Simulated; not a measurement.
## Single-point calculation, with input and output: GeSi

- system: GeSi (P6₃/mmc, 4 atoms in the cell)
- method: DFT, PBE, plane waves, PAW, spin-orbit coupling

The structure was built on a prototype by a generator. The geometry comes from this level: r2SCAN.

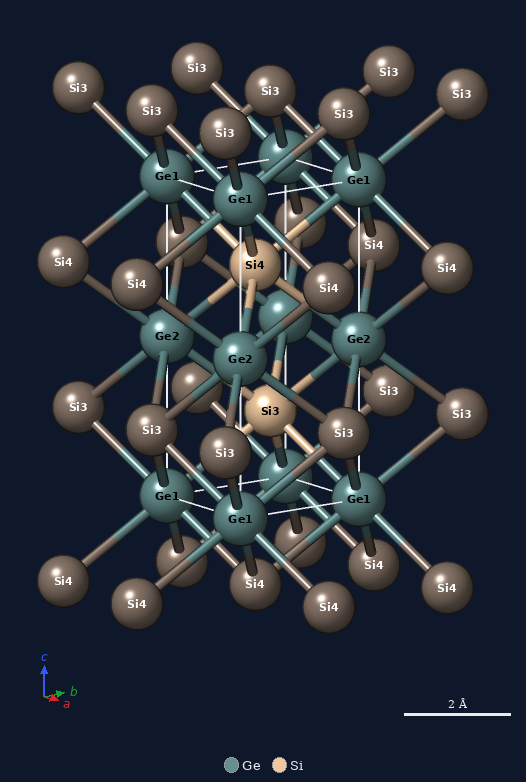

**Figure 1.** The structure (ball-and-stick view of the cell of the calculation, seen slightly off an axis; neighbours outside the cell are drawn fainter; atoms are numbered from 1 in the order of the input).

The input:
```yaml
crystal:
  lattice:
    - [3.6862437509, 0.0, 0.0]
    - [-1.8431218755, 3.1923807328, 0.0]
    - [0.0, 0.0, 6.1306785931]
  atoms:
    - { symbol: Ge, position: [0.0, 0.0, 0.0] }
    - { symbol: Ge, position: [0.0, 0.0, 0.5] }
    - { symbol: Si, position: [0.3333333333, 0.6666666667, 0.25] }
    - { symbol: Si, position: [0.6666666667, 0.3333333333, 0.75] }
kpoints:
  mp_grid: { grid: [6, 6, 4] }
hamiltonian:
  xc: pbe
scf:
  occupations: { method: fermi_dirac, width: 0.02 }
  n_extra_bands: 5
output:
  forces: true
  stress: true
  eigenvalues: true
magnetization:
  spin_orbit: true
```

Machine: 4 CPU threads, shared host.

Command:
```bash
dft run input.yaml --threads 4 --pin off --max-ram 3686MiB --backend cpu --events-out ev --progress --plain --runs-dir out
```

Log:
```
Error: inconsistent input (magnetization.spin_orbit, magnetization.noncollinear): true requires noncollinear: true — spin–orbit coupling acts on 2-spinor wavefunctions; set both flags
```

What the run reported:

- outcome: refused by the program
- space group (tolerance 0.01 Å): P6₃/mmc (194)

What went wrong:

Some settings of this run were drawn to be unusual or wrong. The program refused the input: “inconsistent input (magnetization.spin_orbit, magnetization.noncollinear): true requires noncollinear: true — spin–orbit coupling acts on 2-spinor wavefunctions; set both flags”

Time and hardware: the run behind this (4 atoms in its input) lasted 0.01 s of wall time on 4 threads (processor not recorded). The program was a development build.
